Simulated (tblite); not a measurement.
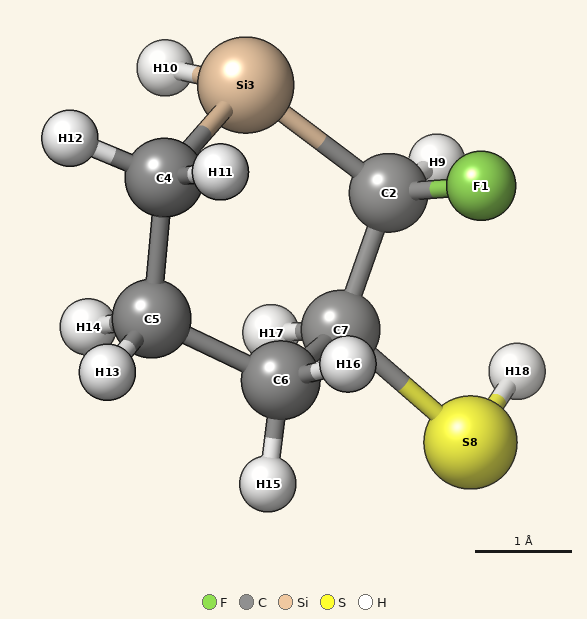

*The input geometry (ball-and-stick view, seen at a tilt; atoms are numbered from 1 in the order of the input).*

C$_{5}$H$_{10}$FSSi: frequency calculation

C$_{5}$H$_{10}$FSSi, multiplicity 2, computed with GFN2-xTB harmonic vibrations, gas phase (tblite 0.8.0).

It belongs to a series of runs on one base structure; here: H removed from Si.

### The input
```
{"job": {"kind": "ir", "xc": "GFN2-xTB", "basis": "xTB"}, "charge": 0, "multiplicity": 2}
F      0.910932    -0.180503     2.126050
C      0.800740     0.754796     1.108461
Si    -1.022232     1.375241     1.015149
C     -1.952847    -0.097170     0.256503
C     -1.167698    -0.627909    -0.946203
C      0.251463    -1.053449    -0.576945
C      1.157809     0.119647    -0.223156
S      2.903177    -0.509355    -0.253785
H      1.515967     1.548053     1.359922
H     -1.049380     2.586793     0.185578
H     -2.066260    -0.901461     0.986269
H     -2.957121     0.188876    -0.057688
H     -1.689755    -1.493691    -1.362727
H     -1.124701     0.136035    -1.727777
H      0.695620    -1.586656    -1.421288
H      0.226157    -1.740588     0.272209
H      1.102402     0.892406    -0.996660
H      3.456969     0.595254     0.244432
```

The first line tells a small driver script what to run in tblite; the rest is the geometry in Å.

Launched with:
```bash
OMP_NUM_THREADS=1 python <driver script> task.json out
```

### Log
```
mode    cm-1     km/mol
  1      74.8      7.37
  2     101.5     19.58
  3     110.2     13.34
  4     183.7      1.87
  5     220.8      2.17
  6     253.6      2.54
  7     274.0      0.42
  8     302.7      1.12
  9     342.4     22.91
 10     442.1      2.97
 11     510.4     43.93
 12     579.1     15.91
 13     605.6     35.91
 14     689.1     15.34
 15     717.3     27.62
 16     762.0     52.25
 17     784.6     44.65
 18     818.8      6.24
 19     872.8     12.16
 20     922.6     10.29
 21     947.4     22.43
 22     984.4     34.72
 23    1019.5      4.53
 24    1084.8     22.05
 25    1105.9      0.41
 26    1120.7      6.26
 27    1178.4      6.11
 28    1196.7      9.23
 29    1210.3     17.23
 30    1223.8      0.53
 31    1286.5      5.20
 32    1290.2      7.81
 33    1299.7      2.98
 34    1343.8      3.87
 35    1352.1      3.64
 36    1466.0      2.64
 37    1486.0      3.28
 38    1499.0      1.44
 39    2212.8    296.46
 40    2426.2    122.73
 41    2897.8     37.69
 42    2920.6     26.47
 43    2948.2     41.74
 44    2963.4     14.21
 45    2971.8     19.29
 46    2976.5     51.55
 47    2988.2     26.41
 48    2991.3     31.43
```

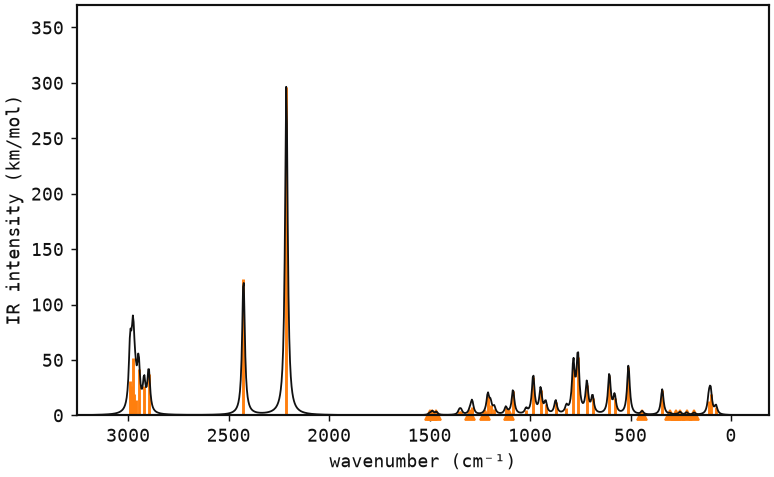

*Harmonic infrared spectrum, unscaled: sticks (degenerate modes added up, dark ones marked on the axis) with a Lorentzian envelope of 16 cm⁻¹ full width, scaled to the tallest stick.*

48 modes from 75 to 2991 cm⁻¹, none imaginary. The strongest line is at 2213 cm⁻¹ (296 km/mol).

### Results in brief

| quantity | value |
| --- | --- |
| outcome | converged |
| total energy | −692.4845 eV |
| zero-point energy | 85.7170 kcal/mol |
| hardware | 1 CPU thread, shared host |
| wall time | 1.2 s |
| peak memory | 0.18 GiB |

Hardware: one thread of Arm Neoverse N1. The machine was shared with other jobs.
